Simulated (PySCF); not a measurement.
**C₃H₁₀N₂OSi: spin–spin coupling calculation**

- system: C₃H₁₀N₂OSi
- method: PBE0/aug-cc-pVDZ indirect spin-spin coupling, non-relativistic, gas phase (PySCF 2.14.0)

The geometry comes from this level: GFN2-xTB. Figures and captions count atoms from 1; the log counts them from 0 in places.

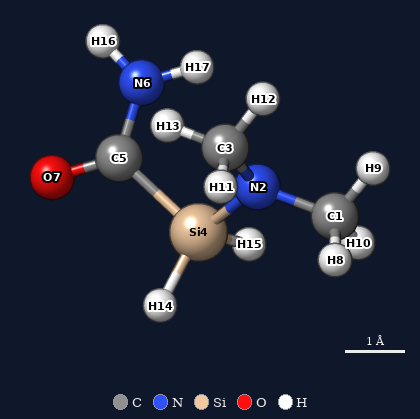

Figure 1. The structure (ball-and-stick view, seen at a tilt; atoms are numbered from 1 in the order of the input). Bond lengths as drawn: C–H 1.09 to 1.10 Å, C–N 1.35 to 1.45 Å, C–O 1.22 Å, C–Si 1.92 Å, H–N 1.00 to 1.01 Å, H–Si 1.47 Å and N–Si 1.73 Å.

**Input**
```
{"job": {"kind": "j", "xc": "PBE0", "basis": "aug-cc-pVDZ"}, "charge": 0, "multiplicity": 1}
C     -1.623237    -0.011513    -1.455230
N     -0.639971    -0.082567    -0.400899
C     -0.941669    -1.137806     0.541989
Si     0.224805     1.332994     0.074241
C      1.761004     0.702520     1.033585
N      2.346121    -0.422894     0.563181
O      2.213781     1.296275     1.994067
H     -2.620241     0.226607    -1.068250
H     -1.680366    -0.972660    -1.973272
H     -1.338131     0.757684    -2.166735
H     -1.913913    -0.985916     1.024243
H     -0.970805    -2.100253     0.022093
H     -0.177488    -1.175774     1.314496
H     -0.464873     2.316155     0.917242
H      0.654935     1.941735    -1.188859
H      3.183599    -0.776780     1.001084
H      1.979450    -0.895776    -0.242886
```

The first line tells a small driver script what to run in PySCF; the rest is the geometry in Å.

Run on 1 CPU thread, shared host.

Launch command:
```bash
OMP_NUM_THREADS=1 python <driver script> task.json out
```

**Output**
```
coarse grid: 14296 points
cycle   1  E = -593.9763901731  dE =  9.125e-01  |g| = 8.207e-01  |ddm| = 9.620e+00
cycle   2  E = -593.3696502640  dE =  6.067e-01  |g| = 1.868e+00  |ddm| = 3.274e+00
cycle   3  E = -594.1125846057  dE = -7.429e-01  |g| = 2.204e-01  |ddm| = 2.261e+00
cycle   4  E = -594.1208608609  dE = -8.276e-03  |g| = 1.158e-01  |ddm| = 4.772e-01
cycle   5  E = -594.1237123644  dE = -2.852e-03  |g| = 2.236e-02  |ddm| = 1.881e-01
cycle   6  E = -594.1238163244  dE = -1.040e-04  |g| = 6.574e-03  |ddm| = 4.678e-02
cycle   7  E = -594.1238249754  dE = -8.651e-06  |g| = 2.024e-03  |ddm| = 1.140e-02
final grid: 132464 points
cycle   8  E = -594.1377711985  dE = -2.438e-05  |g| = 1.434e-02  |ddm| = 2.230e-01
cycle   9  E = -594.1376559895  dE =  1.152e-04  |g| = 2.777e-02  |ddm| = 5.677e-02
cycle  10  E = -594.1378125420  dE = -1.566e-04  |g| = 3.285e-03  |ddm| = 3.415e-02
cycle  11  E = -594.1378148557  dE = -2.314e-06  |g| = 3.253e-04  |ddm| = 5.100e-03
cycle  12  E = -594.1378148753  dE = -1.960e-08  |g| = 1.826e-04  |ddm| = 8.787e-04
cycle  13  E = -594.1378148822  dE = -6.927e-09  |g| = 3.857e-05  |ddm| = 3.516e-04
cycle  14  E = -594.1378148825  dE = -3.131e-10  |g| = 1.259e-05  |ddm| = 9.636e-05
```

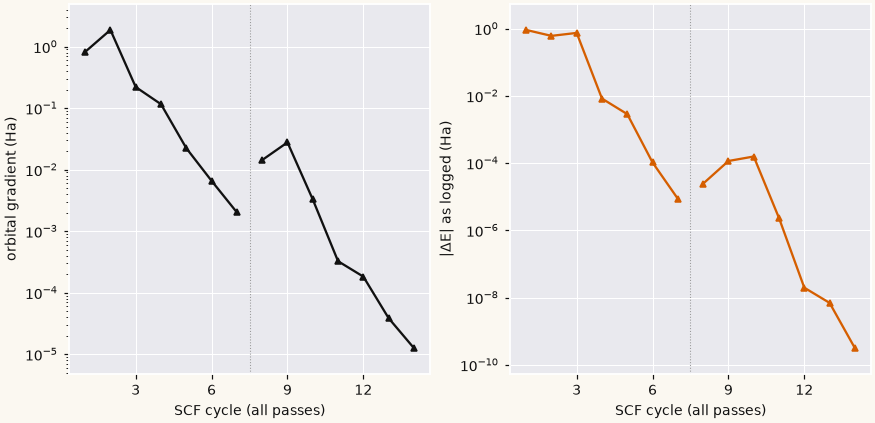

Figure 2. Convergence of the self-consistent field: orbital gradient and size of the energy change against the SCF cycle. The dotted line marks the change from a coarse to the final integration grid. The first 7 cycles use a coarse grid, the final grid takes over at cycle 8, and the field converges after 14 cycles in all.

```
converged SCF energy = -594.1378148825

Indirect spin-spin couplings (Hz)
  i      j    bonds     total        FC       PSO       DSO        SD
  0 C    1 N    1    -17.312   -16.830     0.070    -0.108    -0.444
  0 C    2 C    2     -3.479    -3.256    -0.214    -0.009         -
  0 C    3 Si   2     -2.120    -2.376     0.195     0.016     0.044
  0 C    4 C    3      2.611     2.629     0.033    -0.050         -
  0 C    6 O    4     -0.247    -0.222    -0.066     0.040         -
  0 C    7 H    1    142.210   140.907     0.493     0.810         -
  0 C    8 H    1    146.752   145.462     0.488     0.802         -
  0 C    9 H    1    142.414   141.088     0.506     0.819         -
  0 C   10 H    3      1.272     1.271     0.005    -0.004         -
  0 C   11 H    3      1.315     1.312    -0.012     0.015         -
  0 C   12 H    3      7.674     7.852     0.330    -0.509         -
  0 C   13 H    3     -0.706    -0.574     0.048    -0.180         -
  0 C   14 H    3      1.335     1.317    -0.037     0.054         -
  1 N    2 C    1    -16.492   -15.995     0.063    -0.111    -0.448
  1 N    3 Si   1     20.127    22.122    -2.255     0.058     0.202
  1 N    4 C    2     -2.952    -2.960     0.031    -0.025     0.001
  1 N    5 N    3     -0.358    -0.336    -0.027     0.008    -0.003
  1 N    6 O    3      0.502     0.593    -0.058    -0.015    -0.019
  1 N    7 H    2      0.881     1.039    -0.199     0.029     0.013
  1 N    8 H    2      0.004     0.201    -0.197     0.013    -0.013
  1 N    9 H    2     -0.630    -0.433    -0.177    -0.000    -0.020
  1 N   10 H    2      0.936     1.098    -0.194     0.022     0.010
  1 N   11 H    2     -0.108     0.087    -0.192     0.005    -0.007
  1 N   12 H    2     -0.649    -0.440    -0.169    -0.021    -0.020
  1 N   13 H    2     -2.066    -2.186     0.004     0.112     0.004
  1 N   14 H    2     -3.112    -3.220     0.077     0.014     0.016
  1 N   15 H    4      0.209     0.180    -0.087     0.115     0.001
  2 C    3 Si   2     -2.913    -3.140     0.165     0.016     0.047
  2 C    4 C    3      0.297     0.283    -0.037     0.051         -
  2 C    7 H    3      1.074     1.082     0.004    -0.012         -
  2 C    8 H    3      1.539     1.533    -0.024     0.030         -
  2 C    9 H    3      7.590     7.779     0.336    -0.525         -
  2 C   10 H    1    143.024   141.703     0.486     0.835         -
  2 C   11 H    1    149.057   147.746     0.477     0.834         -
  2 C   12 H    1    145.554   144.235     0.424     0.895         -
  2 C   13 H    3     -0.577    -0.468     0.047    -0.156         -
  2 C   14 H    3      3.819     4.107     0.161    -0.449         -
  2 C   15 H    5     -0.165    -0.112     0.149    -0.202         -
  3 Si   4 C    1    -90.039   -89.086     0.547    -0.164    -1.335
  3 Si   5 N    2     12.613    12.538     0.109     0.001    -0.035
  3 Si   6 O    2      7.659     5.773     1.049    -0.012     0.849
  3 Si   7 H    3      0.241     0.144    -0.013     0.121    -0.010
  3 Si   8 H    3     -7.920    -7.989    -0.175     0.300    -0.055
  3 Si   9 H    3     -2.282    -2.420     0.167    -0.093     0.065
  3 Si  10 H    3      0.320     0.221    -0.018     0.128    -0.011
  3 Si  11 H    3     -8.453    -8.516    -0.182     0.299    -0.053
  3 Si  12 H    3     -2.131    -2.306     0.203    -0.097     0.069
  3 Si  13 H    1   -183.859  -184.451     1.066    -0.356    -0.118
  3 Si  14 H    1   -168.267  -168.922     1.074    -0.376    -0.043
  3 Si  15 H    3     -9.024    -9.037    -0.273     0.371    -0.085
  3 Si  16 H    3      0.596     0.573     0.056    -0.106     0.073
  4 C    5 N    1    -23.192   -26.222     3.069    -0.121     0.082
  4 C    6 O    1     12.092    -1.417    13.623    -0.114         -
  4 C    7 H    4      0.188     0.298     0.107    -0.216         -
  4 C    8 H    4      0.282     0.361     0.097    -0.175         -
  4 C    9 H    4      0.480     0.610     0.023    -0.152         -
  4 C   11 H    4      0.378     0.391     0.070    -0.084         -
  4 C   13 H    2      7.682     7.872    -0.197     0.007         -
  4 C   14 H    2     -0.103    -0.005    -0.129     0.031         -
  4 C   15 H    2     -0.618     0.732    -0.858    -0.492         -
  4 C   16 H    2      6.976     8.341    -0.975    -0.390         -
  5 N    6 O    2      1.824     3.589    -2.630    -0.018     0.883
  5 N   13 H    3     -1.369    -1.453    -0.077     0.169    -0.008
  5 N   14 H    3      0.383     0.353    -0.014     0.035     0.010
  5 N   15 H    1    -89.524   -87.130    -1.948    -0.352    -0.093
  5 N   16 H    1    -90.974   -88.499    -1.965    -0.375    -0.136
  6 O   13 H    3      0.090     0.048     0.053    -0.012         -
  6 O   14 H    3     -0.784    -0.888    -0.051     0.155         -
  6 O   15 H    3      1.486    -0.375     1.786     0.074         -
  6 O   16 H    3     -0.618    -2.441     1.387     0.437         -
  7 H    8 H    2    -10.746   -10.345     1.882    -2.283         -
  7 H    9 H    2    -12.140   -11.774     1.921    -2.287         -
  7 H   10 H    4      0.764     0.329    -0.883     1.318         -
  7 H   11 H    4      0.807     0.915     0.560    -0.668         -
  7 H   12 H    4     -0.732    -0.311     1.201    -1.623         -
  7 H   13 H    4      0.404     0.415    -0.033     0.023         -
  7 H   14 H    4     -0.346    -0.057     0.571    -0.860         -
  7 H   15 H    6     -0.318     0.049     0.855    -1.221         -
  7 H   16 H    6     -0.263    -0.042     0.546    -0.767         -
  8 H    9 H    2    -13.472   -13.044     1.938    -2.366         -
  8 H   10 H    4      0.888     0.965     0.489    -0.566         -
  8 H   11 H    4      0.654     0.166    -1.116     1.604         -
  8 H   12 H    4     -0.310     0.096     1.179    -1.585         -
  8 H   13 H    4     -0.306     0.356     0.921    -1.583         -
  8 H   14 H    4      0.459     0.662     0.633    -0.836         -
  8 H   16 H    6      0.160    -0.008    -0.353     0.521         -
  9 H   10 H    4     -0.754    -0.307     1.277    -1.724         -
  9 H   11 H    4     -0.384     0.033     1.214    -1.631         -
  9 H   12 H    4      1.627     2.163     1.421    -1.958         -
  9 H   13 H    4     -0.347     0.062     0.101    -0.510         -
  9 H   14 H    4      0.627    -0.237    -1.089     1.953         -
  9 H   15 H    6     -0.344     0.005     0.734    -1.083         -
 10 H   11 H    2    -10.976   -10.600     1.812    -2.188         -
 10 H   12 H    2    -12.604   -12.281     1.743    -2.066         -
 10 H   13 H    4      0.734     0.730    -0.038     0.043         -
 10 H   14 H    4     -0.868    -0.012     0.820    -1.676         -
 10 H   15 H    6     -0.355    -0.035     0.888    -1.208         -
 10 H   16 H    6     -0.181     0.031     0.641    -0.853         -
 11 H   12 H    2    -13.403   -13.031     1.750    -2.121         -
 11 H   13 H    4     -0.401     0.249     0.925    -1.574         -
 11 H   14 H    4     -0.155     0.427     0.799    -1.381         -
 11 H   15 H    6     -0.177    -0.007     0.546    -0.717         -
 11 H   16 H    6      0.382     0.021    -0.774     1.135         -
 12 H   13 H    4     -0.228     0.084     0.011    -0.323         -
 12 H   14 H    4     -0.455     0.607     0.576    -1.638         -
 12 H   16 H    6      0.572     0.026    -1.085     1.632         -
 13 H   14 H    2      8.399     9.976     0.271    -1.847         -
 13 H   15 H    4      0.630     1.396     1.020    -1.786         -
 13 H   16 H    4     -0.781     0.371     0.627    -1.779         -
 14 H   15 H    4     -0.912    -0.416     0.957    -1.453         -
 15 H   16 H    2      1.054     1.773     4.877    -5.596         -
```

**Results in brief**

```tsv
quantity	value
outcome	converged
total energy	−594.137815 hartree
HOMO	−6.62 eV
LUMO	−0.45 eV
dipole moment	4.17 D
wall time	77 s
peak memory	1.1 GiB
```

Settings chosen away from the usual ones: PBE0/aug-cc-pVDZ.

Hardware: one thread of Arm Neoverse V1. The machine was shared with other jobs.
